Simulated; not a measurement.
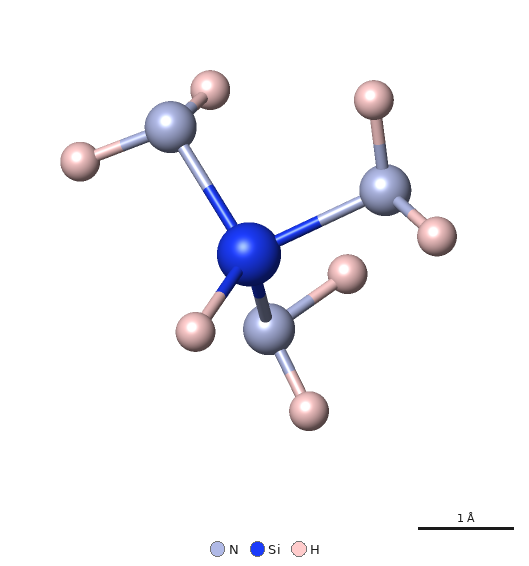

This is the input geometry for a relaxation of SiN$_{3}$H$_{7}$. The picture is a ball-and-stick view, seen at a tilt.

The run was meant to prepare an end point of a later path (inversion) calculation, from a guessed geometry; whether the relaxed structure still is that end point isn't judged here.

These are results of RHF/def2-SVP, not measurements.

Input
```yaml
crystal:
  periodic: [false, false, false]
  atoms:
    - { symbol: "N", position_ang: [-1.1006, 0.7346, -0.2628] }
    - { symbol: Si, position_ang: [0.4315, 0.3475, -0.0277] }
    - { symbol: "N", position_ang: [0.2808, -0.2969, 1.4802] }
    - { symbol: "N", position_ang: [0.5594, -1.0176, -0.95] }
    - { symbol: H, position_ang: [-1.1799, 1.5977, -0.8833] }
    - { symbol: H, position_ang: [-1.5022, 1.1043, 0.6274] }
    - { symbol: H, position_ang: [1.475, 1.3791, -0.2574] }
    - { symbol: H, position_ang: [1.2277, -0.7591, 1.6825] }
    - { symbol: H, position_ang: [-0.3657, -1.0303, 1.4766] }
    - { symbol: H, position_ang: [0.7297, -0.7738, -1.876] }
    - { symbol: H, position_ang: [-0.4904, -1.3425, -0.989] }
basis:
  gaussian: { orbitals: def2-SVP }
hamiltonian:
  xc: hf
relax:
  f_tol: 0.015
  max_steps: 40
```

Run as
```bash
dft run input.yaml --threads 1 --pin off --max-ram 2048MiB --backend cpu --events-out ev --progress --plain --runs-dir out
```

> Predict the outcome.

After 10 geometry steps the energy has fallen by 2.442 eV. The largest force component goes from 6.8 to 0.014 eV/Å. H11 moves most after the best rigid fit: 0.65 Å. Largest moves by element: H 0.65 Å, N 0.59 Å, Si 0.15 Å. Near-neighbour distances that change, for instance: N1–Si2 1.598 → 1.717 Å, N4–H11 1.100 → 1.001 Å, Si2–N3 1.647 → 1.724 Å, N1–H5 1.066 → 1.000 Å. Among the angles between lasting bonds that change: Si2–N4–H11 101.0° → 121.9°, N3–Si2–N4 101.2° → 121.0°, Si2–N3–H8 105.1° → 121.3°. The run took 48 s on 1 thread of Intel(R) Xeon(R) Processor @ 2.50GHz (Skylake/Cascade Lake), on a shared host, peak memory 0.18 GiB.

History of the run:

```csv
step,"E − E(0), eV","largest force component, eV/Å"
0,0.0000,6.8129
1,-1.8023,2.5432
2,-2.1867,0.6052
3,-2.2725,1.4772
4,-2.3446,0.5966
5,-2.3720,0.4490
6,-2.3947,0.5308
7,-2.4109,0.3097
8,-2.4369,0.1014
9,-2.4422,0.0302
10,-2.4424,0.0142
```

The structure at the end:

```xyz
11

N    -1.2098    1.0285   -0.0735
Si    0.3179    0.2453   -0.0364
N     0.4307   -0.4289    1.5463
N     0.3324   -0.7641   -1.4339
H    -1.6024    1.3554   -0.9337
H    -1.5472    1.5438    0.7148
H     1.5473    1.0651   -0.1709
H     1.3175   -0.6436    1.9574
H    -0.2999   -0.9937    1.9336
H     1.1927   -1.0642   -1.8478
H    -0.4138   -1.4007   -1.6355
```

After the run, drawn alike:

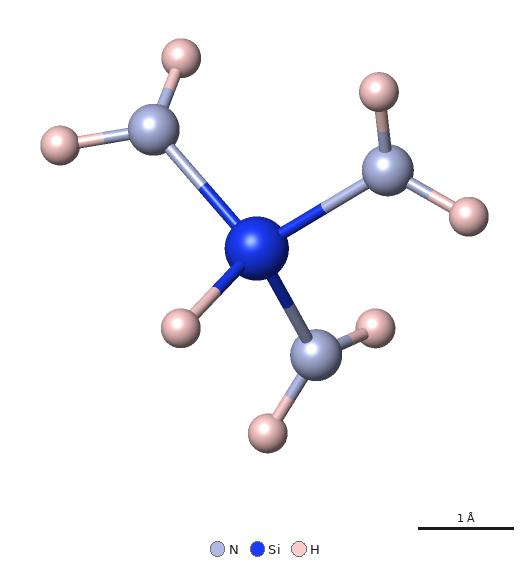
